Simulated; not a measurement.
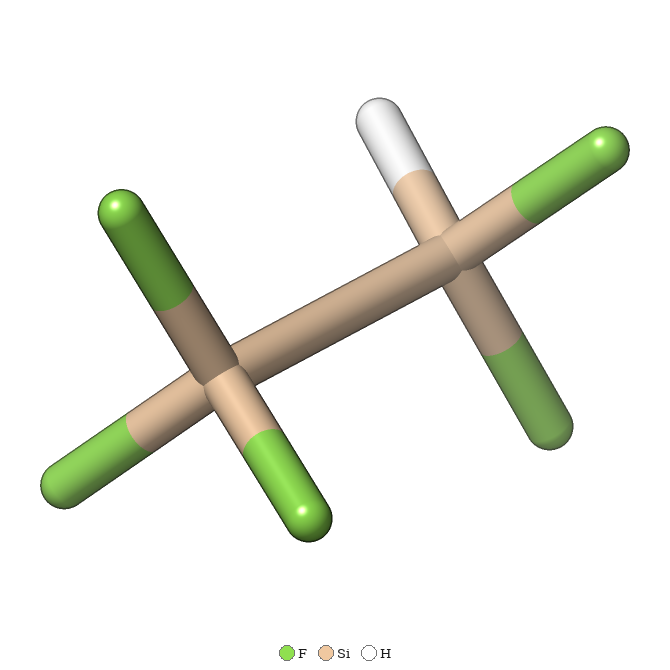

The picture shows the input geometry.

Input file:

```yaml
crystal:
  periodic: [false, false, false]
  atoms:
    - {symbol: F, position_ang: [1.201878, -0.680952, 1.775009]}
    - {symbol: Si, position_ang: [0.187475, -1.009928, 0.600950]}
    - {symbol: F, position_ang: [0.882303, -2.044051, -0.380601]}
    - {symbol: Si, position_ang: [-0.210225, 0.970450, -0.592200]}
    - {symbol: F, position_ang: [-1.186790, 0.705731, -1.803736]}
    - {symbol: F, position_ang: [-0.886617, 2.054215, 0.334948]}
    - {symbol: F, position_ang: [1.119761, 1.589473, -1.169194]}
    - {symbol: H, position_ang: [-1.015483, -1.642136, 1.179124]}
basis:
  gaussian: {orbitals: "6-31G*"}
hamiltonian: {xc: {name: r2SCAN}, dispersion: d3bjatm}
md: {timestep: 2 fs, n_steps: 30, ensemble: nve, temperature: 700, initial_velocities: maxwell_boltzmann, seed: 506}
```

Command:

```sh
dft run in.yaml --threads 4 --pin off --events-out ev --progress --plain --max-ram 10444MiB
```

Output (its end):

```
mean field -29355.81706477 eV, -1078.8063790427 hartree, gradient 2.5e-5 eV, S^2 0.000000; 1 other end points of the search recorded, 0 dependent functions left out
the calculation of the forces begins
reference -29355.81707773 eV, -1078.8063795191 hartree; 37, 37 occupied and 78, 78 virtual orbitals, 1084 factors
md step    30: t =    60.00 fs  T =   313.0 K  F+E_penalty+E_count = -29355.86144413 eV  E_kin = 0.242786 eV  conserved = -29355.61865765 eV  (26 SCF iters, 3 dispersion substeps)
Total energy: -29355.86145709 eV, -1078.8080104307 hartree
Atom 0 at     1.206568    -0.703370     1.911513 Å, force    -0.906862    -0.267672    -1.520372 eV/Å
Atom 1 at     0.172045    -0.964902     0.645366 Å, force     2.713351    -0.449189     0.145520 eV/Å
Atom 2 at     0.809112    -1.947338    -0.499521 Å, force    -0.254378     0.443695     1.022948 eV/Å
Atom 3 at    -0.148619     0.915315    -0.572961 Å, force    -1.479626     1.693586    -2.242097 eV/Å
Atom 4 at    -1.181547     0.675552    -1.858885 Å, force     1.251008    -0.014207     1.767911 eV/Å
Atom 5 at    -0.893113     1.980161     0.383080 Å, force     0.389998    -0.315056    -0.313690 eV/Å
Atom 6 at     1.119146     1.629877    -1.276045 Å, force    -0.459856    -0.519566     0.688682 eV/Å
Atom 7 at    -0.975735    -1.557729     1.220291 Å, force    -1.253635    -0.571590     0.451098 eV/Å
Dipole moment:    -0.137943    -0.250156     0.259896 e Å
```

The calculation finished and met its thresholds.

The calculation behind this (8 atoms in its input) took 25 s on 4 threads of AMD EPYC 9R45. The host was shared, and the program was a development build.
